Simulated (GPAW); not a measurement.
# Deformation density of ZnPt₃

ZnPt₃ in the cubic space group Pm3̄m, a = 3.930 Å. Plotted is the PBE density from GPAW (a 450 eV cutoff and 6 × 6 × 6 k-points) minus the superposed densities of free spherical atoms, in a plane that holds the shortest Pt–Pt distance. The geometry is the one relaxed with PBE. Red marks more electrons than in the free atoms, blue fewer; grey discs hide the 0.65 Å about each nucleus in or near the plane.

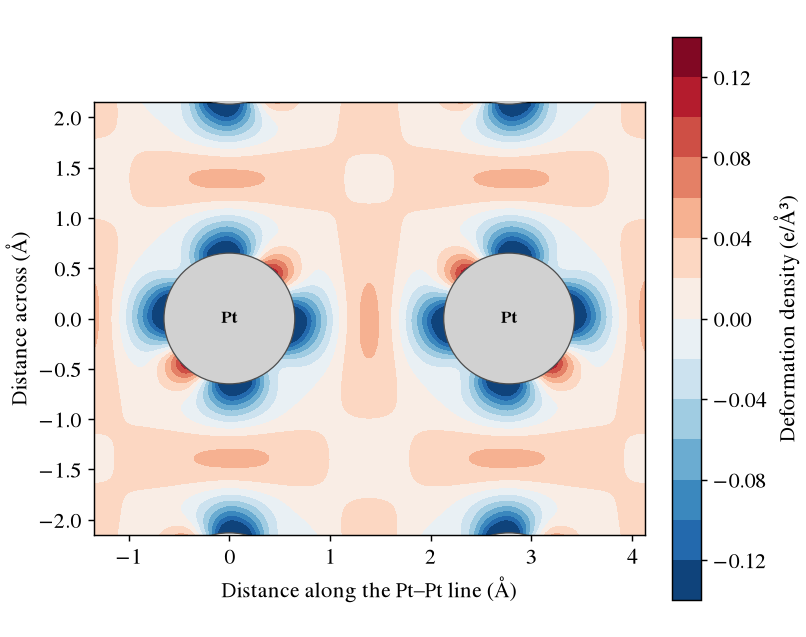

## Exercises

1. Does electron density gather or thin out halfway between the two atoms?
2. What would the map show for atoms that didn't interact?
3. How far apart are the two atoms?

## Answers

1. It gathers: the map stands at 0.053 e/Å³ there.
2. Zero everywhere, since the free atoms' density is taken off.
3. 2.78 Å, read along the horizontal axis.

There is no strong ridge between the nuclei, as is usual for metals, whose bonding electrons are spread over the whole crystal. Counted over the region closer to an atom than to any other, the charges are Pt −0.03 e and Zn +0.09 e (positive where electrons were lost). In the whole cell, more than half an ångström from the nuclei, the deformation density runs from −0.266 to 0.189 e/Å³. The run says nothing on whether this crystal structure is the stable one.

Values given without a source come from calculations.

Cost of the run (GPAW, SCF and density, PBE, ZnPt3, 4 atoms, k-mesh 6×6×6, cutoff 450 eV): 17 s of wall time on 4 MPI ranks of Arm Neoverse N1, shared host.
